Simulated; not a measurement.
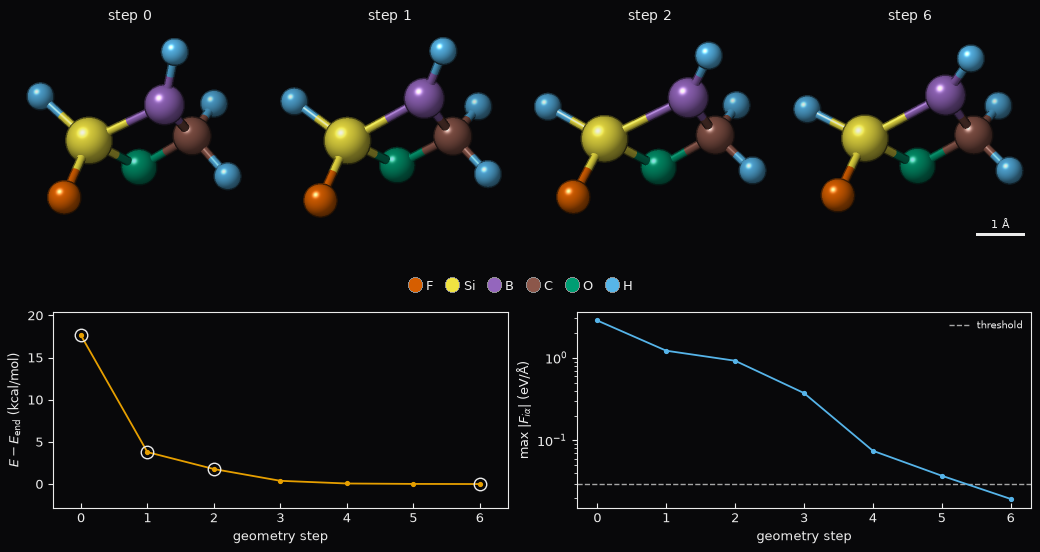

Frames of a relaxation of CH$_{4}$BFOSi (coarse preliminary run), marked on the history of the run. A ball-and-stick model, seen at a tilt.

The start comes from a force field.

Method: RKS PBE-D4/def2-SVP.

Input
```yaml
crystal:
  periodic: [false, false, false]
  atoms:
    - {symbol: F, position_ang: [-1.149500, 2.176000, 0.118200]}
    - {symbol: Si, position_ang: [-0.076400, 1.106000, -0.478300]}
    - {symbol: B, position_ang: [0.566400, -0.039300, 0.879600]}
    - {symbol: C, position_ang: [-0.238200, -1.085900, 0.072100]}
    - {symbol: O, position_ang: [-0.828000, -0.332700, -0.998300]}
    - {symbol: H, position_ang: [0.916000, 1.634400, -1.440100]}
    - {symbol: H, position_ang: [1.690600, -0.123900, 1.401200]}
    - {symbol: H, position_ang: [0.342100, -1.916200, -0.325200]}
    - {symbol: H, position_ang: [-1.134400, -1.464800, 0.753700]}
basis:
  gaussian: {orbitals: def2-SVP}
hamiltonian: {xc: pbe, dispersion: d4}
relax: {f_tol: 0.03, max_steps: 200}
```

Run as
```bash
dft run in.yaml --threads 2 --pin off --events-out ev --progress --plain --max-ram 4352MiB
```

### What happens along the run?

The energy falls by 17.6 kcal/mol in 6 geometry steps. Largest force component: 2.8 eV/Å at the start, 0.02 eV/Å at the end. The largest move after the best rigid fit is that of H7, 0.42 Å. Largest moves by element: H 0.42 Å, B 0.22 Å, F 0.14 Å, Si 0.10 Å, O 0.07 Å, C 0.04 Å. Near-neighbour distances that change, for instance: Si2–B3 1.889 → 2.027 Å, C4–H9 1.188 → 1.120 Å, C4–O5 1.436 → 1.467 Å, B3–H7 1.242 → 1.211 Å. Bond angles that change, for instance: Si2–B3–H7 130.6° → 148.0°, F1–Si2–H6 116.4° → 105.0°, B3–Si2–H6 117.1° → 128.4°. From step 0 to 1: H7 moves most (0.19 Å), energy −13.8 kcal/mol. From step 1 to 2: H6 moves most (0.20 Å), energy −2.01 kcal/mol. From step 2 to 6: F1 moves most (0.11 Å), energy −1.78 kcal/mol.

```tsv
step	E − E(0), kcal/mol	largest force component, eV/Å
0	0.00	2.8278
1	-13.85	1.2187
2	-15.86	0.9213
3	-17.25	0.3746
4	-17.57	0.0750
5	-17.62	0.0374
6	-17.64	0.0196
```

Timing: the run behind this (9 atoms in its input) took 7.5 s (wall time) on 2 threads of Intel Xeon 6975P-C. The host was shared, and the program was a development build.
